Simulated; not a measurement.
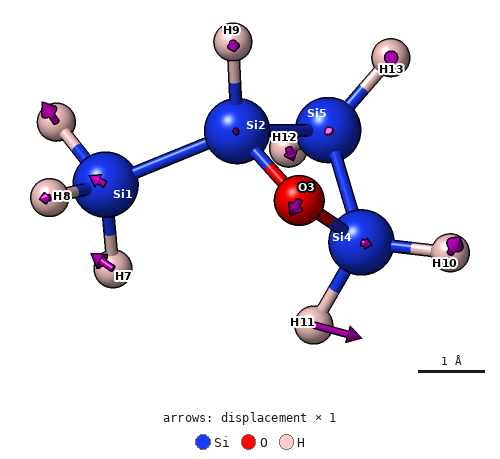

A relaxation of Si4H8O (coarse preliminary run). The starting structure is drawn; purple arrows show the displacements, at their true length. The two geometries are superimposed by the best rigid fit.

A ball-and-stick model, seen at a tilt.

The start comes from a force field.

The calculation used RKS PBE-D4/def2-SVP. Settings: force threshold 0.03 eV/Å; at most 200 steps.

> Which element moves most?

Hydrogen: up to 0.78 Å, against 0.33 Å for oxygen.

> What did the optimiser do to the structure, and how much energy did it gain?

The atom that moves furthest after the best rigid fit is an H atom (0.78 Å). By element the largest moves are H 0.78 Å, O 0.33 Å, Si 0.30 Å. Among the contacts that change: Si–Si 2.245 → 2.373 Å, Si–Si 2.231 → 2.352 Å, Si–Si 2.263 → 2.376 Å, H–Si 1.418 → 1.505 Å. Among the angles between lasting bonds that change: Si–O–Si 100.0° → 107.5°, H–Si–H 116.0° → 108.6°, O–Si–H 104.1° → 111.0°. Over 10 geometry steps the energy falls by 59.0 kJ/mol. The largest force component goes from 2.6 to 0.012 eV/Å. The forces were under the threshold at step 6 (counted from 0), but the run went on from there.

Timing: the run behind this (13 atoms in its input) needed 17 s of wall time on 4 threads of Arm Neoverse V2. Command: `dft run in.yaml --threads 4 --pin off --events-out ev --progress --plain --max-ram 10444MiB`. The host was shared with other jobs. The program was a development build.
